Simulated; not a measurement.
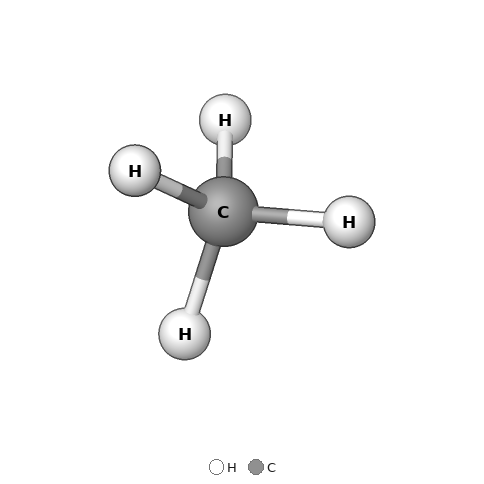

A ball-and-stick model of a molecule.

The geometry was computed by an optimisation with PBE0-D4/def2-TZVP.

Identify the structure.

It has 5 atoms: 1 carbon and 4 hydrogen (CH4). This geometry has Td symmetry. Coordination: 1 C tetrahedral.

The parts below concern this one geometry. Atoms keep their numbers from picture to picture.

### Shape

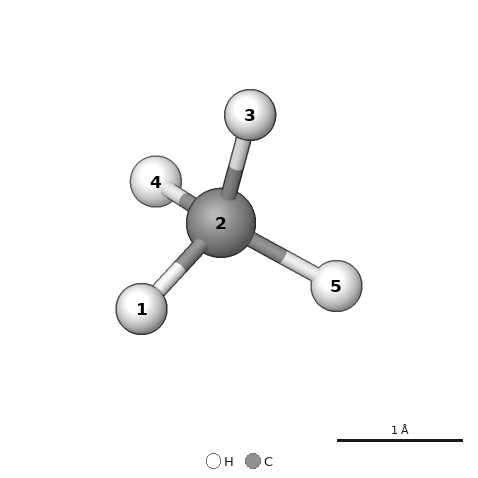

Atoms carry their numbers in the input.

Give these bond angles: H1–C2–H3.

```tsv
angle	degrees
H1–C2–H3	109.5
```

### Charges

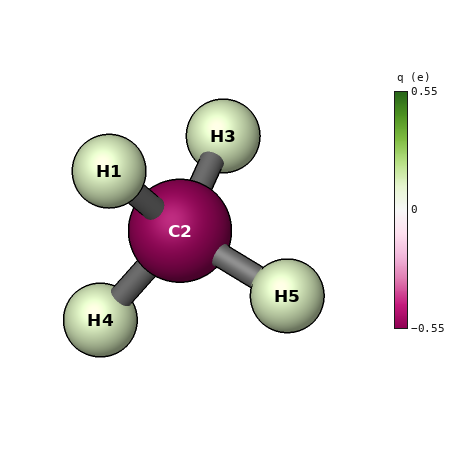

Atoms are coloured by their Mulliken charges. Properties computed with RKS PBE0-D4/def2-TZVP.

List the Mulliken charges.

| atom | value (e) |
| --- | --- |
| H1 | 0.13 |
| C2 | −0.53 |
| H3 | 0.13 |
| H4 | 0.13 |
| H5 | 0.13 |

### Vibrations

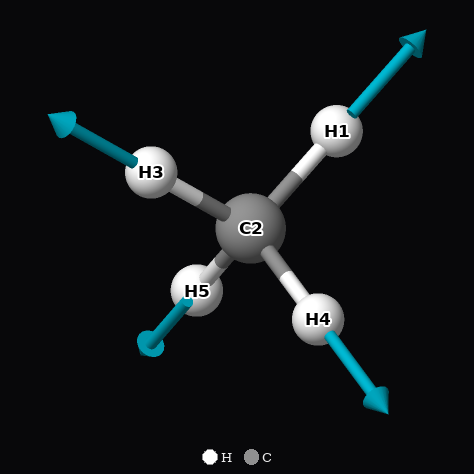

The arrows show one normal mode. Harmonic vibrations computed with RKS PBE0-D4/def2-TZVP at a stationary point of the same level.

> Describe the motion.

Mostly in-phase stretching of 4 C–H bonds.

> At what wavenumber does it lie?

3047 cm⁻¹; it is mode 6 of 9 counted from the lowest.

### Electronic properties

Properties computed with CCSD(T)/CBS estimate, frozen core: CCSD(T) correlation extrapolated from def2-TZVPP and def2-QZVPP.

> Give the T1 diagnostic at this level.

0.007.

Mulliken values depend strongly on the basis set and can even reverse the polarity of a bond.

Wall time of the runs with 5 atoms in the input, where recorded: PBE0-D4/def2-TZVP relaxation, 1.2 s; PBE0-D4/def2-TZVP vibrational analysis, 6.5 s. They ran on 2 threads of Arm Neoverse V1. Launch command: `dft run in.yaml --threads 2 --pin off --events-out ev --progress --plain --max-ram 4352MiB`. This isn't a like-for-like benchmark. The hosts were shared with other jobs. The program was a development build.
